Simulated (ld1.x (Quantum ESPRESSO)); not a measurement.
# Er: generating and testing an RRKJ potential

Task: generate the file, and judge it by its errors in other configurations, its logarithmic derivatives, its ghosts and its cutoff.

The numbers are computed with ld1.x (Quantum ESPRESSO) 7.5 (LDA (PW92), scalar-relativistic, spin-unpolarised reference atom).

**1. Settings**

Typed settings, in words:

- element: erbium (Er, Z = 68)
- type: norm-conserving RRKJ (Kleinman–Bylander form)
- frozen core: [Kr] 4d10
- valence charge: 22
- reference configuration: 4f12 5s2 5p6 5d0 6s0 6p0 (charge +2)
- partial waves: 5p (bound): rc 2.20 bohr; 5d (bound, empty): rc 2.95 bohr; 4f (bound): rc 0.90 bohr; 5s (bound): rc 1.60 bohr
- local potential: the s channel
- core correction: a·sin(br)/r model core inside 0.85 bohr

An earlier all-electron run gives the scale for the radii.

All-electron outer shells of the reference configuration (LDA (PW92), scalar-relativistic, ld1.x):

| shell | level (eV) | outermost node (bohr) | outermost maximum (bohr) |
| --- | --- | --- | --- |
| 4p | -328.28 | 0.27 | 0.49 |
| 4d | -179.57 | 0.25 | 0.51 |
| 5s | -66.60 | 0.60 | 1.11 |
| 5p | -41.02 | 0.65 | 1.28 |
| 4f | -17.75 | – | 0.51 |
| 6s | -14.88 | 1.50 | 2.91 |
| 5d | -13.66 | 0.73 | 1.90 |
| 6p | -10.14 | 1.80 | 3.64 |

**2. Generation**

Contents of Er.in:

```
 &input
   title='Er', zed=68., rel=1, dft='PW', iswitch=3,
   config='[Xe] 4f12 5d0 6s0 6p0',
   nld=4, rlderiv=3.20, eminld=-7.0, emaxld=5.0, deld=0.02
 /
 &inputp
   pseudotype=2, tm=.false., rho0=0.001, lloc=0,
   nlcc=.true., rcore=0.85,
   file_pseudopw='Er.UPF', file_wfcaegen='ae.wfc', file_wfcncgen='nc.wfc', file_beta='beta', file_chi='chi'
 /
4
5P  2  1   6.00   0.00  2.20  2.20  0.0
5D  3  2   0.00   0.00  2.95  2.95  0.0
4F  4  3  12.00   0.00  0.90  0.90  0.0
5S  1  0   2.00   0.00  1.60  1.60  0.0
 &test
   configts(1)='4f12 5s2 5p6 5d0 6s0 6p0'
 /
```

On the command line:

```bash
$ ld1.x < Er.in > Er.out
```

Output in Er.out (without the banner and most projector matrices):

```text
     Program LD1 v.7.5
     --------------------------- All-electron run ----------------------------

     Er
     scalar relativistic calculation

     atomic number is 68.00
     dft =PW   lsd =0 sic =0 latt =0  beta=0.20 tr2=1.0E-14
     Exchange-correlation= PW
                           (   1   4   0   0   0   0   0)
     mesh =1267 r(mesh) = 100.03222 a.u. xmin = -7.00 dx = 0.01250
     1 Ry =  13.60569312 eV, c = 137.03599908

     n l     nl                  e(Ry)          e(Ha)          e(eV)
     1 0     1S 1( 2.00)     -4214.4075     -2107.2037    -57339.9345
     2 0     2S 1( 2.00)      -708.9638      -354.4819     -9645.9438
     2 1     2P 1( 6.00)      -627.4123      -313.7061     -8536.3791
     3 0     3S 1( 2.00)      -159.6241       -79.8120     -2171.7960
     3 1     3P 1( 6.00)      -134.8200       -67.4100     -1834.3199
     4 0     4S 1( 2.00)       -32.2887       -16.1444      -439.3106
     4 1     4P 1( 6.00)       -24.1281       -12.0641      -328.2801
     3 2     3D 1(10.00)      -103.7183       -51.8591     -1411.1590
     5 0     5S 1( 2.00)        -4.8949        -2.4474       -66.5981
     5 1     5P 1( 6.00)        -3.0151        -1.5076       -41.0227
     4 2     4D 1(10.00)       -13.1982        -6.5991      -179.5707
     4 3     4F 1(12.00)        -1.3049        -0.6525       -17.7545
     5 2     5D 1( 0.00)        -1.0041        -0.5020       -13.6615
     6 0     6S 1( 0.00)        -1.0940        -0.5470       -14.8850
     6 1     6P 1( 0.00)        -0.7453        -0.3727       -10.1410

     final scf error:  4.5E-15 reached in  24 iterations

     Etot =  -26154.839323 Ry,  -13077.419661 Ha, -355854.717506 eV

     Ekin =   28353.084001 Ry,   14176.542001 Ha,  385763.360012 eV
     Encl =  -64139.252182 Ry,  -32069.626091 Ha, -872658.982320 eV
     Eh   =   10169.432616 Ry,    5084.716308 Ha,  138362.179406 eV
     Exc  =    -538.103758 Ry,    -269.051879 Ha,   -7321.274604 eV

     normalization and overlap integrals

     s(1S/1S) =  1.000000  <r> =   0.0204  <r2> =    0.0006  r(max) =   0.0128
     s(2S/2S) =  1.000000  <r> =   0.0865  <r2> =    0.0088  r(max) =   0.0728
     s(2P/2P) =  1.000000  <r> =   0.0767  <r2> =    0.0072  r(max) =   0.0596
     s(3S/3S) =  1.000000  <r> =   0.2256  <r2> =    0.0581  r(max) =   0.2081
     s(3P/3P) =  1.000000  <r> =   0.2247  <r2> =    0.0585  r(max) =   0.2030
     s(4S/4S) =  1.000000  <r> =   0.5084  <r2> =    0.2920  r(max) =   0.4750
     s(4P/4P) =  1.000000  <r> =   0.5394  <r2> =    0.3313  r(max) =   0.4931
     s(3D/3D) =  1.000000  <r> =   0.2039  <r2> =    0.0488  r(max) =   0.1662
     s(5S/5S) =  1.000000  <r> =   1.2512  <r2> =    1.7645  r(max) =   1.1113
     s(5P/5P) =  1.000000  <r> =   1.4858  <r2> =    2.5127  r(max) =   1.2751
     s(4D/4D) =  1.000000  <r> =   0.5842  <r2> =    0.3965  r(max) =   0.5120
     s(4F/4F) =  1.000000  <r> =   0.8192  <r2> =    0.9150  r(max) =   0.5056
     s(5D/5D) =  1.000000  <r> =   2.4066  <r2> =    6.8039  r(max) =   1.9022
     s(6S/6S) =  1.000000  <r> =   3.2591  <r2> =   11.8939  r(max) =   2.9095
     s(6P/6P) =  1.000000  <r> =   4.0807  <r2> =   18.7198  r(max) =   3.6437

     ------------------------ End of All-electron run ------------------------

     --------------------- Generating NC pseudopotential ---------------------

      Generating local pot.: lloc=0, matching radius rcloc =   1.6000

      Computing core charge for nlcc:

       r > 0.85 : true rho core
       r < 0.85 : rho core = a sin(br)/r    a=  27.85  b=   3.17

      Integrated core pseudo-charge :   9.56

      Wfc   5P  rcut= 2.183  Estimated cut-off energy=       38.40 Ry
      This function has    0 nodes for 0 < r <    2.183

      Wfc   5D  rcut= 2.946  Estimated cut-off energy=       27.04 Ry
      This function has    0 nodes for 0 < r <    2.946

      Wfc   4F  rcut= 0.910  Estimated cut-off energy=      356.75 Ry
      This function has    0 nodes for 0 < r <    0.910

     ------------------- End of pseudopotential generation -------------------

     [... the all-electron block is printed once more ...]


     Computing logarithmic derivative in   3.19556
     Computing logarithmic derivative in   3.19556
     Computing the partial wave expansion
       no projector for channel:   0
     R is outside the sphere for l=    1 j= 0.00
     R is outside the sphere for l=    2 j= 0.00
     R is outside the sphere for l=    3 j= 0.00

     ---------------------- Testing the pseudopotential ----------------------

     Er
     scalar relativistic calculation

     atomic number is 68.00   valence charge is 22.00
     dft =PW   lsd =0 sic =0 latt =0  beta=0.20 tr2=1.0E-14
     mesh =1267 r(mesh) = 100.03222 xmin = -7.00 dx = 0.01250

     n l     nl             e AE (Ry)        e PS (Ry)    De AE-PS (Ry)
     4 3     4F   1(12.00)       -1.30493       -1.30493        0.00000
     1 0     5S   1( 2.00)       -4.89487       -4.89488        0.00001
     2 1     5P   1( 6.00)       -3.01511       -3.01511        0.00000
     3 2     5D   1( 0.00)       -1.00410       -1.00410        0.00000
     2 0     6S   1( 0.00)       -1.09403       -1.12409        0.03007  !
     3 1     6P   1( 0.00)       -0.74535       -0.74975        0.00441

     eps = 3.0E-15  iter = 16

     Etot =  -26154.839323 Ry,  -13077.419661 Ha, -355854.717506 eV
     Etotps =  -403.280959 Ry,    -201.640480 Ha,   -5486.916972 eV

     Ekin =     462.946742 Ry,     231.473371 Ha,    6298.711298 eV
     Encl =    -740.641952 Ry,    -370.320976 Ha,  -10076.947107 eV
     Ehrt =     345.608348 Ry,     172.804174 Ha,    4702.241117 eV
     Ecxc =     -67.804026 Ry,     -33.902013 Ha,    -922.520770 eV
     (Ecc =     -21.163491 Ry,     -10.581746 Ha,    -287.943969 eV)
     Epseu=    -403.390071 Ry,    -201.695035 Ha,   -5488.401509 eV

     ---------------------- End of pseudopotential test ----------------------
```

Wall time 4.8 s (1 thread of Neoverse-V1, shared host). This counts the later configuration tests of the new file too.

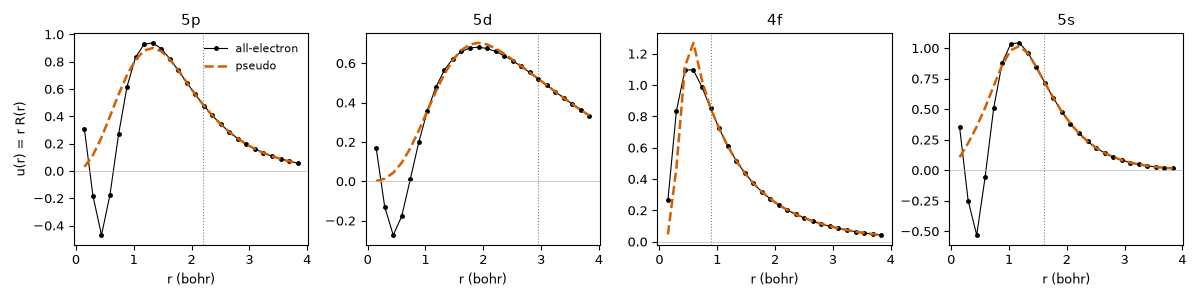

Bound waves of the atom and their pseudo partners (5p, 5d, 4f, 5s), with the matching radii dotted. The curves join 26 sampled radii, too few to resolve the innermost nodes.

(Part 1 of 2 ends here.)
